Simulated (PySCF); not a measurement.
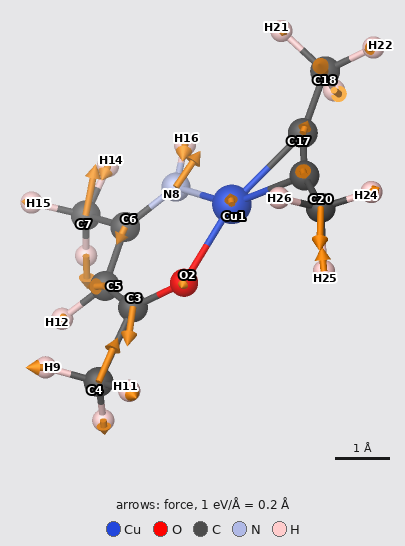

Starting geometry of C9H14CuNO with the computed forces as orange arrows. Style: ball-and-stick. Shown from a free direction.

The start comes from GFN2-xTB. Its atoms were then displaced at random by about 0.03 Å.

Computed with PBE0-D3(BJ)/def2-SVP geometry optimisation, gas phase in PySCF 2.14.0, density-fitted response routines. 

**What follows when this structure is relaxed?**

It isn't relaxed: the largest force vector, on a C atom, is 4.98 eV/Å. The final displacements have little in common with the starting forces (cosine between the two patterns 0.26). The atom that moves furthest after the best rigid fit is an H atom (0.32 Å). Largest moves by element: H 0.32 Å, Cu 0.20 Å, C 0.20 Å, N 0.09 Å, O 0.08 Å. Near-neighbour distances that change, for instance: C–C 1.662 → 1.513 Å, Cu–O 1.836 → 1.952 Å, C–H 1.198 → 1.100 Å, C–H 1.012 → 1.101 Å. Among the angles between lasting bonds that change: C–C–H 101.9° → 110.6°, N–Cu–C 112.1° → 120.8°, N–Cu–C 150.0° → 157.7°. Over 11 geometry steps the energy falls by 35.3 kcal/mol.

The PBE0-D3(BJ)/def2-SVP geometry optimisation behind this (26 atoms in its input) needed 7.7 min of wall time on 2 threads of AMD EPYC 7R43, with a peak memory of 1.7 GiB. The host was shared with other jobs.
